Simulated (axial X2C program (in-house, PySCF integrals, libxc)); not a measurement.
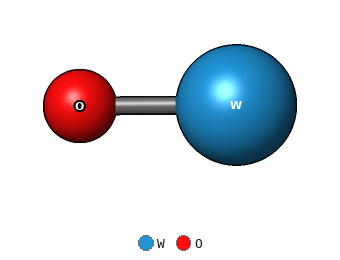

Fig. 1: The molecule at the reference distance of 1.648 Å.

**Relativistic diatomic calculation for WO**

System: WO, single determinant with M_S = 1 and |Λ| = 0.
Method: TPSSh, spin-free X2C-1e, W dyall-cv3z, O dyall-av3z (cores contracted) (axial X2C program (in-house, PySCF integrals, libxc)).

### Summary

```tsv
quantity	value
outcome	converged
bond length rₑ	1.653 Å
ωₑ	1096 cm⁻¹
energy at the minimum	−16218.57085 hartree
depth below the fragments	6.89 eV
largest ⟨S²⟩ along the curve	2.11
hardware	1 CPU thread, shared host
wall time	7.2 s
```

### Notes

Limits: 5 of the 10 points asked for were kept.

### The input
```
{"zs": [74, 8], "q": 0, "bas": ["dyall-cv3z", "dyall-av3z"], "levels": ["PBE0", "HF", "TPSSh"], "cc": true, "r0": 1.77, "thr": -1.0, "nmax": 90, "npts": 10, "nst": 2, "ntry": 6}
```

The line is the task of a batch: nuclear charges, charge, bases, the levels to run, a first guess of the distance and further settings. This report covers TPSSh without spin-orbit coupling. The log is that of the reference distance 1.648 Å.

Launched within a batch (the task file carries these settings):
```bash
python <driver script> task.json out
```

### Log
```
spin-free X2C-1e  TPSSh
basis functions 239  fitting functions 1175  grid points 5076
iter        total energy     max residual
   1     -16218.568651616     3.21e-01
   2     -16218.569897450     1.40e-02
   3     -16218.568597789     2.19e-02
   4     -16218.570759608     2.40e-03
   5     -16218.570751637     2.17e-03
   6     -16218.570817486     2.77e-04
   7     -16218.570819775     7.62e-05
   8     -16218.570819981     2.70e-05
   9     -16218.570820045     2.61e-05
  10     -16218.570820063     2.66e-06
  11     -16218.570820063     5.95e-07
converged
one-electron -22629.01256495  Coulomb 6557.04773322  exact exchange -33.14531832  xc functional -303.55345452  nuclear repulsion 190.09278451
```

### The points of the curve

| R (Å) | E (hartree) | dipole (D; origin at the first atom, positive when the second is positive) | highest filled (eV) | lowest empty (eV) |
| --- | --- | --- | --- | --- |
| 1.549 | −16218.555105 | −1.48 | −5.12 | −2.86 |
| 1.599 | −16218.566884 | −1.76 | −5.19 | −2.96 |
| 1.648 | −16218.570820 | −2.02 | −5.25 | −3.19 |
| 1.706 | −16218.567859 | −2.29 | −5.32 | −3.44 |
| 1.763 | −16218.558884 | −2.53 | −5.38 | −3.68 |

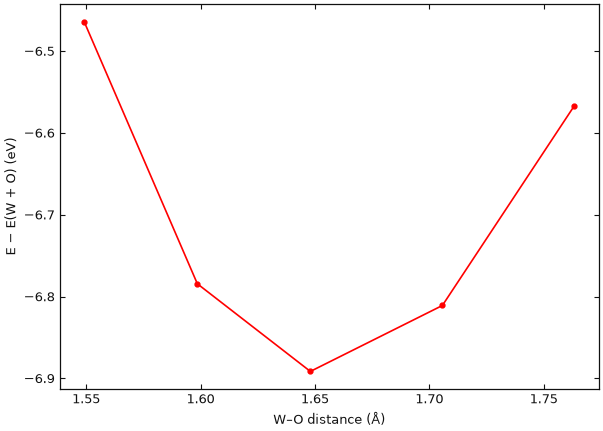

Fig. 2: Energy at 5 bond lengths, for one set of occupations held fixed; the line joins the points. A polynomial of degree 3 through 5 points gives rₑ = 1.653 Å, ωₑ = 1096 cm⁻¹ and Bₑ = 0.4191 cm⁻¹. The minimum lies 6.89 eV below W + O, each computed as one determinant at the same level.

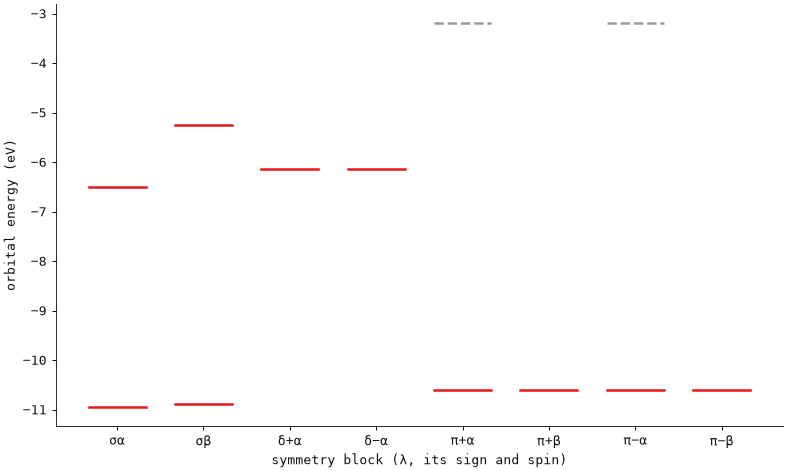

Fig. 3: Orbital energies near the frontier at 1.65 Å, filled (solid) and empty (dashed); a label such as π−α means λ = −1 and α spin. The highest filled orbital (σβ; 63 % W s, 10 % W d) lies at −5.25 eV, the lowest empty one (π−α; 54 % W d, 23 % W p) at −3.19 eV.
